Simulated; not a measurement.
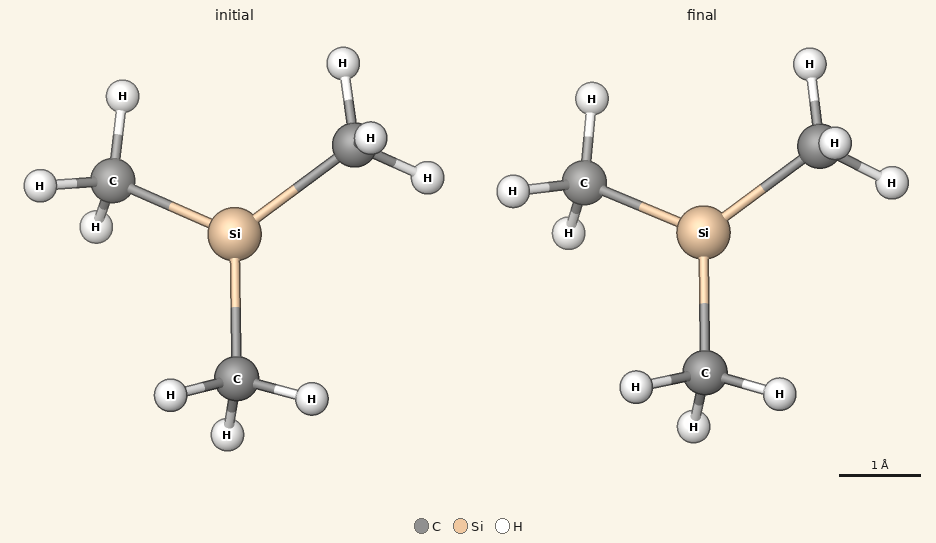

The structure of C3H9Si (charge +1) before (left) and after (right) a relaxation, at one scale.

The picture is a ball-and-stick view, seen from a free direction.

The start comes from GFN2-xTB.

All numbers below come from RKS PBE0-D4/def2-TZVP.

Input
```yaml
crystal:
  periodic: [false, false, false]
  atoms:
    - {symbol: C, position_ang: [-0.704370, 1.587260, -0.690680]}
    - {symbol: Si, position_ang: [0.004240, -0.009810, 0.003750]}
    - {symbol: C, position_ang: [1.215980, 0.055810, 1.439040]}
    - {symbol: C, position_ang: [-0.509570, -1.654500, -0.747170]}
    - {symbol: H, position_ang: [0.082240, 2.245820, -1.059660]}
    - {symbol: H, position_ang: [-1.249490, 2.146280, 0.070180]}
    - {symbol: H, position_ang: [-1.391940, 1.404300, -1.517250]}
    - {symbol: H, position_ang: [2.098120, 0.645490, 1.188070]}
    - {symbol: H, position_ang: [1.558610, -0.936670, 1.733710]}
    - {symbol: H, position_ang: [0.767290, 0.520920, 2.317090]}
    - {symbol: H, position_ang: [-0.255810, -1.701970, -1.806350]}
    - {symbol: H, position_ang: [-1.587250, -1.802530, -0.674740]}
    - {symbol: H, position_ang: [-0.028050, -2.500410, -0.255980]}
basis:
  gaussian: {orbitals: def2-TZVP}
total_charge: 1
hamiltonian: {xc: pbe0, dispersion: d4}
relax: {f_tol: 0.005, max_steps: 150}
```

Command:
```bash
dft run in.yaml --threads 2 --pin off --events-out ev --progress --plain --max-ram 32768MiB --backend cpu
```

> What changed between the two?

The energy falls by 3.00 kcal/mol in 4 geometry steps. Largest force component: 0.84 eV/Å at the start, 0.0031 eV/Å at the end. The largest moves after the best rigid fit, 0.11 Å, are those of H5 and H6. Largest moves by element: H 0.11 Å, C 0.08 Å, Si 0.02 Å. Some distances before and after: C1–Si2 1.880 → 1.823 Å, C1–H5 1.090 → 1.097 Å. Bond angles that change, for instance: Si2–C4–H11 111.3° → 109.2°. The run took about 40 core-seconds on a shared host.
